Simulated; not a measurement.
## Run report: CH6O2Si, molecular dynamics (part 2 of 4)

CH6O2Si, SMILES C=O.[SiH3]O; RKS PBE0-D4/def2-SVP.

Geometry of the input (Å):
```
C  0.3353  0.0631  -2.3652
O  -0.4215  0.6174  -1.6210
H  1.0915  -0.6565  -1.9970
H  0.3126  0.2454  -3.4564
Si -0.1879  -0.0093  1.1594
O  0.0786  -0.4809  2.7248
H  0.0180  1.4557  1.0217
H  0.8233  -0.7729  0.3904
H  -1.5690  -0.3655  0.7434
H  -0.4809  -0.0964  3.3999
```

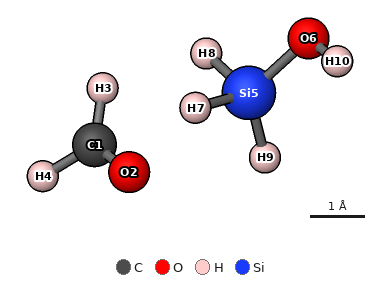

**Figure 1.** The geometry at step 15 of the log (ball-and-stick view, seen at a tilt; atoms are numbered from 1 in the order of the input).

Trajectory as extended XYZ, continued:
```
10
Properties=species:S:1:pos:R:3:forces:R:3 step=1 time_fs=0.2 energy=-13090.76340 temperature=1486.3
C     0.3334    0.0650   -2.3636    0.2009  -0.0480  -0.5725
O    -0.4190    0.6159   -1.6226   -0.5043   0.3530   0.5117
H     1.0913   -0.6549   -2.0007    0.2573  -0.2491   0.0611
H     0.3106    0.2562   -3.4648    0.0488  -0.0565  -0.0058
Si   -0.1900   -0.0110    1.1617    0.1789   0.0749  -0.3813
O     0.0801   -0.4787    2.7239    0.4498  -0.4581   0.1362
H     0.0261    1.4437    1.0176    0.0275   0.3299  -0.0415
H     0.8165   -0.7690    0.3870    0.1332  -0.1107  -0.1211
H    -1.5550   -0.3578    0.7318   -0.4009  -0.1026  -0.0993
H    -0.4763   -0.0934    3.3881   -0.3911   0.2671   0.5125
10
Properties=species:S:1:pos:R:3:forces:R:3 step=2 time_fs=0.5 energy=-13090.73035 temperature=1454.5
C     0.3316    0.0668   -2.3619    0.5285  -0.1860  -1.2545
O    -0.4164    0.6144   -1.6243   -0.8687   0.6033   0.8848
H     1.0912   -0.6535   -2.0044    0.2685  -0.2732   0.0632
H     0.3087    0.2671   -3.4733    0.0726  -0.1402   0.2910
Si   -0.1922   -0.0127    1.1640    0.4060   0.0652  -0.4635
O     0.0815   -0.4764    2.7230    0.7183  -0.6979  -0.1377
H     0.0343    1.4320    1.0135    0.0349   0.4894  -0.0364
H     0.8098   -0.7651    0.3836    0.1813  -0.1637  -0.1339
H    -1.5412   -0.3502    0.7202   -0.6511  -0.1706  -0.1260
H    -0.4719   -0.0903    3.3767   -0.6904   0.4738   0.9131
10
Properties=species:S:1:pos:R:3:forces:R:3 step=3 time_fs=0.8 energy=-13090.68053 temperature=1406.5
C     0.3298    0.0686   -2.3604    0.8703  -0.3377  -1.9120
O    -0.4139    0.6128   -1.6259   -1.2400   0.8585   1.2654
H     1.0913   -0.6522   -2.0080    0.2741  -0.2915   0.0624
H     0.3068    0.2779   -3.4816    0.0948  -0.2211   0.5587
Si   -0.1943   -0.0145    1.1663    0.6331   0.0563  -0.5430
O     0.0830   -0.4742    2.7220    0.9774  -0.9348  -0.3905
H     0.0424    1.4205    1.0093    0.0441   0.6458  -0.0321
H     0.8033   -0.7613    0.3800    0.2276  -0.2156  -0.1453
H    -1.5278   -0.3427    0.7086   -0.9019  -0.2370  -0.1578
H    -0.4679   -0.0869    3.3658   -0.9794   0.6771   1.2944
10
Properties=species:S:1:pos:R:3:forces:R:3 step=4 time_fs=1.0 energy=-13090.61731 temperature=1345.6
C     0.3280    0.0705   -2.3589    1.2230  -0.5016  -2.5396
O    -0.4114    0.6114   -1.6275   -1.6147   1.1160   1.6498
H     1.0916   -0.6511   -2.0116    0.2739  -0.3039   0.0589
H     0.3049    0.2885   -3.4896    0.1155  -0.2979   0.7954
Si   -0.1964   -0.0162    1.1686    0.8558   0.0491  -0.6218
O     0.0846   -0.4720    2.7211    1.2098  -1.1563  -0.6017
H     0.0506    1.4095    1.0052    0.0544   0.7963  -0.0282
H     0.7969   -0.7577    0.3764    0.2714  -0.2657  -0.1550
H    -1.5150   -0.3353    0.6968   -1.1483  -0.3004  -0.1934
H    -0.4645   -0.0831    3.3557   -1.2407   0.8646   1.6356
10
Properties=species:S:1:pos:R:3:forces:R:3 step=5 time_fs=1.2 energy=-13090.54498 temperature=1276.0
C     0.3263    0.0723   -2.3576    1.5822  -0.6755  -3.1330
O    -0.4090    0.6099   -1.6290   -1.9884   1.3727   2.0341
H     1.0920   -0.6501   -2.0152    0.2679  -0.3105   0.0529
H     0.3031    0.2990   -3.4971    0.1345  -0.3700   1.0008
Si   -0.1985   -0.0179    1.1708    1.0692   0.0447  -0.7024
O     0.0861   -0.4699    2.7201    1.3975  -1.3491  -0.7504
H     0.0588    1.3989    1.0010    0.0653   0.9382  -0.0247
H     0.7906   -0.7542    0.3727    0.3122  -0.3138  -0.1624
H    -1.5028   -0.3281    0.6849   -1.3846  -0.3594  -0.2309
H    -0.4619   -0.0787    3.3466   -1.4557   1.0226   1.9160
10
Properties=species:S:1:pos:R:3:forces:R:3 step=6 time_fs=1.5 energy=-13090.46828 temperature=1202.1
C     0.3247    0.0740   -2.3564    1.9430  -0.8563  -3.6884
O    -0.4067    0.6085   -1.6304   -2.3565   1.6252   2.4136
H     1.0926   -0.6494   -2.0187    0.2565  -0.3113   0.0446
H     0.3014    0.3092   -3.5040    0.1519  -0.4368   1.1754
Si   -0.2005   -0.0196    1.1731    1.2685   0.0443  -0.7874
O     0.0878   -0.4678    2.7191    1.5234  -1.5002  -0.8183
H     0.0670    1.3889    0.9968    0.0761   1.0688  -0.0211
H     0.7845   -0.7509    0.3689    0.3494  -0.3593  -0.1672
H    -1.4915   -0.3212    0.6729   -1.6051  -0.4126  -0.2681
H    -0.4601   -0.0738    3.3386   -1.6071   1.1381   2.1169
10
Properties=species:S:1:pos:R:3:forces:R:3 step=8 time_fs=2.0 energy=-13090.31934 temperature=1058.5
C     0.3218    0.0774   -2.3546    2.6462  -1.2224  -4.6717
O    -0.4023    0.6059   -1.6330   -3.0541   2.1023   3.1374
H     1.0942   -0.6485   -2.0257    0.2184  -0.2975   0.0226
H     0.2983    0.3289   -3.5157    0.1823  -0.5536   1.4384
Si   -0.2046   -0.0231    1.1776    1.6052   0.0594  -0.9835
O     0.0912   -0.4638    2.7171    1.5438  -1.6384  -0.6674
H     0.0837    1.3708    0.9883    0.0943   1.2857  -0.0124
H     0.7730   -0.7449    0.3609    0.4109  -0.4411  -0.1676
H    -1.4718   -0.3080    0.6483   -1.9755  -0.4970  -0.3308
H    -0.4594   -0.0618    3.3265   -1.6715   1.2025   2.2350
10
Properties=species:S:1:pos:R:3:forces:R:3 step=9 time_fs=2.2 energy=-13090.25374 temperature=995.1
C     0.3205    0.0790   -2.3541    2.9758  -1.3984  -5.0928
O    -0.4003    0.6048   -1.6341   -3.3723   2.3184   3.4705
H     1.0952   -0.6483   -2.0292    0.1930  -0.2838   0.0096
H     0.2969    0.3382   -3.5202    0.1955  -0.6035   1.5305
Si   -0.2066   -0.0248    1.1798    1.7343   0.0768  -1.1009
O     0.0930   -0.4619    2.7160    1.4310  -1.6170  -0.4458
H     0.0921    1.3629    0.9841    0.1001   1.3674  -0.0066
H     0.7676   -0.7423    0.3568    0.4344  -0.4767  -0.1624
H    -1.4637   -0.3019    0.6358   -2.1149  -0.5262  -0.3505
H    -0.4606   -0.0548    3.3225   -1.5769   1.1429   2.1484
10
Properties=species:S:1:pos:R:3:forces:R:3 step=10 time_fs=2.5 energy=-13090.19649 temperature=939.8
C     0.3193    0.0805   -2.3538    3.2819  -1.5630  -5.4620
O    -0.3984    0.6037   -1.6351   -3.6622   2.5140   3.7767
H     1.0964   -0.6482   -2.0327    0.1642  -0.2666  -0.0042
H     0.2956    0.3472   -3.5239    0.2076  -0.6479   1.5988
Si   -0.2085   -0.0265    1.1819    1.8330   0.1020  -1.2352
O     0.0948   -0.4601    2.7149    1.2433  -1.5384  -0.1384
H     0.1005    1.3558    0.9798    0.1026   1.4289   0.0008
H     0.7625   -0.7400    0.3526    0.4526  -0.5085  -0.1533
H    -1.4569   -0.2960    0.6230   -2.2183  -0.5461  -0.3588
H    -0.4628   -0.0470    3.3197   -1.4046   1.0255   1.9757
10
Properties=species:S:1:pos:R:3:forces:R:3 step=11 time_fs=2.8 energy=-13090.14800 temperature=892.9
C     0.3184    0.0820   -2.3537    3.5578  -1.7114  -5.7757
O    -0.3966    0.6027   -1.6360   -3.9180   2.6849   4.0500
H     1.0976   -0.6484   -2.0361    0.1327  -0.2464  -0.0184
H     0.2944    0.3558   -3.5265    0.2185  -0.6868   1.6450
Si   -0.2104   -0.0283    1.1841    1.8997   0.1355  -1.3887
O     0.0967   -0.4583    2.7138    0.9940  -1.4108   0.2376
H     0.1090    1.3496    0.9756    0.1011   1.4690   0.0101
H     0.7577   -0.7380    0.3483    0.4652  -0.5362  -0.1401
H    -1.4514   -0.2905    0.6100   -2.2831  -0.5565  -0.3531
H    -0.4657   -0.0387    3.3181   -1.1679   0.8586   1.7332
10
Properties=species:S:1:pos:R:3:forces:R:3 step=12 time_fs=3.0 energy=-13090.10789 temperature=854.1
C     0.3176    0.0834   -2.3540    3.7973  -1.8390  -6.0301
O    -0.3950    0.6018   -1.6366   -4.1344   2.8272   4.2850
H     1.0989   -0.6486   -2.0396    0.0994  -0.2240  -0.0328
H     0.2934    0.3640   -3.5282    0.2285  -0.7203   1.6707
Si   -0.2123   -0.0300    1.1862    1.9340   0.1779  -1.5629
O     0.0987   -0.4566    2.7127    0.7000  -1.2456   0.6616
H     0.1176    1.3443    0.9713    0.0950   1.4871   0.0215
H     0.7531   -0.7364    0.3439    0.4722  -0.5596  -0.1226
H    -1.4472   -0.2853    0.5968   -2.3081  -0.5577  -0.3315
H    -0.4694   -0.0298    3.3176   -0.8838   0.6541   1.4410
10
Properties=species:S:1:pos:R:3:forces:R:3 step=13 time_fs=3.2 energy=-13090.07532 temperature=822.6
C     0.3170    0.0846   -2.3546    3.9949  -1.9415  -6.2215
O    -0.3936    0.6010   -1.6372   -4.3067   2.9376   4.4767
H     1.1003   -0.6491   -2.0431    0.0649  -0.2001  -0.0470
H     0.2925    0.3717   -3.5289    0.2375  -0.7485   1.6769
Si   -0.2141   -0.0317    1.1883    1.9370   0.2292  -1.7586
O     0.1006   -0.4549    2.7117    0.3796  -1.0557   1.1120
H     0.1263    1.3398    0.9671    0.0838   1.4831   0.0354
H     0.7488   -0.7350    0.3395    0.4734  -0.5788  -0.1010
H    -1.4445   -0.2805    0.5834   -2.2937  -0.5502  -0.2929
H    -0.4736   -0.0205    3.3179   -0.5708   0.4249   1.1199
10
Properties=species:S:1:pos:R:3:forces:R:3 step=14 time_fs=3.5 energy=-13090.04933 temperature=797.4
C     0.3166    0.0858   -2.3555    4.1458  -2.0158  -6.3467
O    -0.3923    0.6003   -1.6375   -4.4310   3.0133   4.6209
H     1.1017   -0.6496   -2.0466    0.0300  -0.1753  -0.0608
H     0.2917    0.3791   -3.5286    0.2458  -0.7712   1.6644
Si   -0.2159   -0.0334    1.1903    1.9111   0.2896  -1.9755
O     0.1026   -0.4532    2.7106    0.0503  -0.8537   1.5688
H     0.1349    1.3362    0.9629    0.0673   1.4576   0.0517
H     0.7448   -0.7340    0.3349    0.4689  -0.5937  -0.0751
H    -1.4431   -0.2760    0.5699   -2.2418  -0.5350  -0.2368
H    -0.4781   -0.0110    3.3189   -0.2465   0.1842   0.7891
10
Properties=species:S:1:pos:R:3:forces:R:3 step=15 time_fs=3.8 energy=-13090.02907 temperature=777.8
C     0.3164    0.0869   -2.3567    4.2465  -2.0593  -6.4030
O    -0.3911    0.5997   -1.6377   -4.5044   3.0525   4.7141
H     1.1031   -0.6502   -2.0502   -0.0046  -0.1502  -0.0740
H     0.2911    0.3859   -3.5273    0.2532  -0.7885   1.6335
Si   -0.2176   -0.0351    1.1923    1.8596   0.3584  -2.2124
O     0.1046   -0.4516    2.7097   -0.2728  -0.6508   2.0147
H     0.1437    1.3335    0.9587    0.0453   1.4118   0.0707
H     0.7410   -0.7334    0.3304    0.4589  -0.6044  -0.0452
H    -1.4430   -0.2718    0.5561   -2.1555  -0.5131  -0.1636
H    -0.4828   -0.0014    3.3203    0.0737  -0.0564   0.4650
10
Properties=species:S:1:pos:R:3:forces:R:3 step=16 time_fs=4.0 energy=-13090.01387 temperature=763.2
C     0.3164    0.0879   -2.3582    4.2946  -2.0708  -6.3881
O    -0.3902    0.5993   -1.6377   -4.5252   3.0540   4.7542
H     1.1045   -0.6510   -2.0538   -0.0384  -0.1255  -0.0864
H     0.2907    0.3923   -3.5250    0.2599  -0.7999   1.5842
Si   -0.2193   -0.0368    1.1943    1.7868   0.4352  -2.4669
O     0.1066   -0.4500    2.7088   -0.5779  -0.4559   2.4366
H     0.1524    1.3317    0.9546    0.0179   1.3472   0.0921
H     0.7376   -0.7331    0.3258    0.4437  -0.6109  -0.0115
H    -1.4443   -0.2679    0.5423   -2.0390  -0.4859  -0.0746
H    -0.4874    0.0082    3.3221    0.3775  -0.2876   0.1603
10
Properties=species:S:1:pos:R:3:forces:R:3 step=17 time_fs=4.2 energy=-13090.00320 temperature=752.9
C     0.3167    0.0887   -2.3600    4.2894  -2.0500  -6.3009
O    -0.3894    0.5990   -1.6376   -4.4931   3.0179   4.7401
H     1.1059   -0.6518   -2.0575   -0.0707  -0.1015  -0.0978
H     0.2904    0.3982   -3.5218    0.2657  -0.8052   1.5161
Si   -0.2209   -0.0385    1.1962    1.6974   0.5189  -2.7361
O     0.1085   -0.4485    2.7080   -0.8567  -0.2757   2.8248
H     0.1612    1.3306    0.9505   -0.0146   1.2660   0.1158
H     0.7344   -0.7332    0.3212    0.4235  -0.6135   0.0257
H    -1.4467   -0.2643    0.5285   -1.8972  -0.4546   0.0285
H    -0.4919    0.0177    3.3239    0.6562  -0.5022  -0.1162
10
Properties=species:S:1:pos:R:3:forces:R:3 step=18 time_fs=4.5 energy=-13089.99666 temperature=746.6
C     0.3171    0.0895   -2.3622    4.2313  -1.9979  -6.1409
O    -0.3888    0.5987   -1.6372   -4.4089   2.9449   4.6722
H     1.1073   -0.6526   -2.0612   -0.1012  -0.0788  -0.1082
H     0.2902    0.4036   -3.5177    0.2706  -0.8039   1.4285
Si   -0.2226   -0.0402    1.1980    1.5963   0.6084  -3.0161
O     0.1104   -0.4469    2.7073   -1.1036  -0.1147   3.1729
H     0.1700    1.3303    0.9465   -0.0518   1.1705   0.1416
H     0.7314   -0.7336    0.3166    0.3988  -0.6123   0.0659
H    -1.4503   -0.2610    0.5146   -1.7356  -0.4206   0.1431
H    -0.4959    0.0268    3.3257    0.9041  -0.6955  -0.3590
10
Properties=species:S:1:pos:R:3:forces:R:3 step=19 time_fs=4.8 energy=-13089.99382 temperature=743.8
C     0.3178    0.0902   -2.3647    4.1221  -1.9166  -5.9086
O    -0.3883    0.5986   -1.6367   -4.2749   2.8369   4.5518
H     1.1086   -0.6535   -2.0650   -0.1294  -0.0576  -0.1175
H     0.2903    0.4085   -3.5127    0.2744  -0.7952   1.3202
Si   -0.2241   -0.0418    1.1998    1.4884   0.7021  -3.3028
O     0.1123   -0.4453    2.7067   -1.3160   0.0245   3.4775
H     0.1787    1.3307    0.9426   -0.0932   1.0631   0.1690
H     0.7287   -0.7345    0.3120    0.3701  -0.6077   0.1087
H    -1.4549   -0.2579    0.5009   -1.5594  -0.3852   0.2667
H    -0.4994    0.0355    3.3272    1.1179  -0.8643  -0.5650
10
Properties=species:S:1:pos:R:3:forces:R:3 step=21 time_fs=5.2 energy=-13089.99718 temperature=747.1
C     0.3197    0.0912   -2.3705    3.7641  -1.6796  -5.2334
O    -0.3879    0.5987   -1.6351   -3.8715   2.5271   4.1652
H     1.1109   -0.6554   -2.0727   -0.1777  -0.0211  -0.1328
H     0.2908    0.4170   -3.5004    0.2785  -0.7529   1.0366
Si   -0.2272   -0.0451    1.2031    1.2689   0.8962  -3.8787
O     0.1159   -0.4422    2.7060   -1.6341   0.2333   3.9503
H     0.1959    1.3334    0.9351   -0.1858   0.8232   0.2271
H     0.7240   -0.7372    0.3032    0.3026  -0.5890   0.2000
H    -1.4669   -0.2524    0.4739   -1.1837  -0.3138   0.5291
H    -0.5042    0.0513    3.3292    1.4387  -1.1232  -0.8634
10
Properties=species:S:1:pos:R:3:forces:R:3 step=22 time_fs=5.5 energy=-13090.00202 temperature=751.8
C     0.3210    0.0916   -2.3738    3.5243  -1.5324  -4.7961
O    -0.3879    0.5989   -1.6341   -3.6114   2.3325   3.9073
H     1.1119   -0.6564   -2.0767   -0.1974  -0.0062  -0.1386
H     0.2913    0.4205   -3.4933    0.2784  -0.7176   0.8586
Si   -0.2287   -0.0467    1.2047    1.1646   0.9933  -4.1593
O     0.1176   -0.4407    2.7058   -1.7409   0.3027   4.1182
H     0.2044    1.3355    0.9315   -0.2354   0.6958   0.2568
H     0.7219   -0.7391    0.2989    0.2650  -0.5757   0.2473
H    -1.4740   -0.2500    0.4609   -0.9933  -0.2796   0.6624
H    -0.5054    0.0582    3.3294    1.5460  -1.2126  -0.9567
10
Properties=species:S:1:pos:R:3:forces:R:3 step=23 time_fs=5.8 energy=-13090.00781 temperature=757.4
C     0.3224    0.0920   -2.3773    3.2514  -1.3726  -4.2973
O    -0.3880    0.5992   -1.6329   -3.3196   2.1169   3.6130
H     1.1128   -0.6574   -2.0808   -0.2139   0.0063  -0.1433
H     0.2920    0.4237   -3.4857    0.2766  -0.6717   0.6549
Si   -0.2302   -0.0483    1.2062    1.0674   1.0883  -4.4295
O     0.1193   -0.4391    2.7059   -1.8143   0.3490   4.2410
H     0.2128    1.3380    0.9281   -0.2862   0.5664   0.2864
H     0.7199   -0.7413    0.2948    0.2256  -0.5602   0.2950
H    -1.4817   -0.2477    0.4482   -0.8059  -0.2472   0.7938
H    -0.5056    0.0644    3.3291    1.6189  -1.2752  -1.0139
10
Properties=species:S:1:pos:R:3:forces:R:3 step=24 time_fs=6.0 energy=-13090.01354 temperature=763.0
C     0.3240    0.0922   -2.3811    2.9512  -1.2051  -3.7421
O    -0.3883    0.5996   -1.6316   -3.0020   1.8848   3.2878
H     1.1136   -0.6584   -2.0850   -0.2271   0.0163  -0.1468
H     0.2929    0.4264   -3.4777    0.2728  -0.6145   0.4248
Si   -0.2316   -0.0499    1.2075    0.9793   1.1797  -4.6860
O     0.1208   -0.4375    2.7060   -1.8552   0.3726   4.3192
H     0.2209    1.3408    0.9249   -0.3375   0.4373   0.3154
H     0.7181   -0.7439    0.2908    0.1850  -0.5427   0.3426
H    -1.4898   -0.2456    0.4360   -0.6246  -0.2170   0.9213
H    -0.5049    0.0698    3.3282    1.6580  -1.3113  -1.0361
10
Properties=species:S:1:pos:R:3:forces:R:3 step=25 time_fs=6.2 energy=-13090.01811 temperature=767.4
C     0.3258    0.0924   -2.3850    2.6298  -1.0348  -3.1365
O    -0.3887    0.6000   -1.6302   -2.6644   1.6405   2.9375
H     1.1142   -0.6594   -2.0893   -0.2369   0.0236  -0.1491
H     0.2939    0.4287   -3.4694    0.2670  -0.5455   0.1685
Si   -0.2331   -0.0514    1.2088    0.9014   1.2663  -4.9256
O     0.1224   -0.4359    2.7063   -1.8645   0.3734   4.3532
H     0.2289    1.3440    0.9218   -0.3886   0.3100   0.3434
H     0.7164   -0.7468    0.2871    0.1437  -0.5237   0.3894
H    -1.4984   -0.2436    0.4244   -0.4514  -0.1892   1.0431
H    -0.5032    0.0745    3.3267    1.6639  -1.3207  -1.0239
10
Properties=species:S:1:pos:R:3:forces:R:3 step=26 time_fs=6.5 energy=-13090.02042 temperature=769.7
C     0.3277    0.0925   -2.3892    2.2929  -0.8661  -2.4875
O    -0.3892    0.6005   -1.6287   -2.3127   1.3884   2.5681
H     1.1147   -0.6603   -2.0936   -0.2432   0.0283  -0.1502
H     0.2950    0.4307   -3.4610    0.2589  -0.4645  -0.1127
Si   -0.2345   -0.0529    1.2099    0.8344   1.3470  -5.1458
O     0.1238   -0.4342    2.7068   -1.8427   0.3510   4.3428
H     0.2366    1.3473    0.9190   -0.4388   0.1863   0.3700
H     0.7148   -0.7500    0.2836    0.1023  -0.5035   0.4351
H    -1.5072   -0.2417    0.4134   -0.2880  -0.1639   1.1578
H    -0.5005    0.0783    3.3245    1.6368  -1.3031  -0.9776
10
Properties=species:S:1:pos:R:3:forces:R:3 step=27 time_fs=6.8 energy=-13090.01943 temperature=768.8
C     0.3297    0.0926   -2.3934    1.9461  -0.7025  -1.8035
O    -0.3897    0.6010   -1.6271   -1.9524   1.1323   2.1850
H     1.1151   -0.6613   -2.0981   -0.2461   0.0304  -0.1500
H     0.2964    0.4325   -3.4527    0.2486  -0.3720  -0.4160
Si   -0.2359   -0.0544    1.2110    0.7785   1.4210  -5.3446
O     0.1252   -0.4326    2.7075   -1.7896   0.3049   4.2880
H     0.2441    1.3507    0.9163   -0.4875   0.0674   0.3949
H     0.7133   -0.7535    0.2803    0.0613  -0.4825   0.4790
H    -1.5162   -0.2399    0.4031   -0.1354  -0.1413   1.2646
H    -0.4968    0.0814    3.3218    1.5765  -1.2578  -0.8974
10
Properties=species:S:1:pos:R:3:forces:R:3 step=28 time_fs=7.0 energy=-13090.01424 temperature=763.8
C     0.3318    0.0927   -2.3977    1.5945  -0.5465  -1.0948
O    -0.3904    0.6016   -1.6253   -1.5884   0.8760   1.7938
H     1.1153   -0.6622   -2.1026   -0.2456   0.0296  -0.1486
H     0.2978    0.4340   -3.4447    0.2360  -0.2690  -0.7367
Si   -0.2372   -0.0559    1.2119    0.7333   1.4875  -5.5203
O     0.1264   -0.4310    2.7083   -1.7052   0.2341   4.1884
H     0.2513    1.3541    0.9139   -0.5343  -0.0458   0.4178
H     0.7118   -0.7573    0.2774    0.0211  -0.4608   0.5209
H    -1.5253   -0.2382    0.3936    0.0059  -0.1211   1.3626
H    -0.4922    0.0837    3.3185    1.4829  -1.1841  -0.7831
```

Run time: the run behind this (10 atoms in its input) took 65 s of wall time on 4 threads of Arm Neoverse V2. Command: `dft run in.yaml --threads 4 --pin off --events-out ev --progress --plain --max-ram 9574MiB`. The host was shared, and the program was a development build.
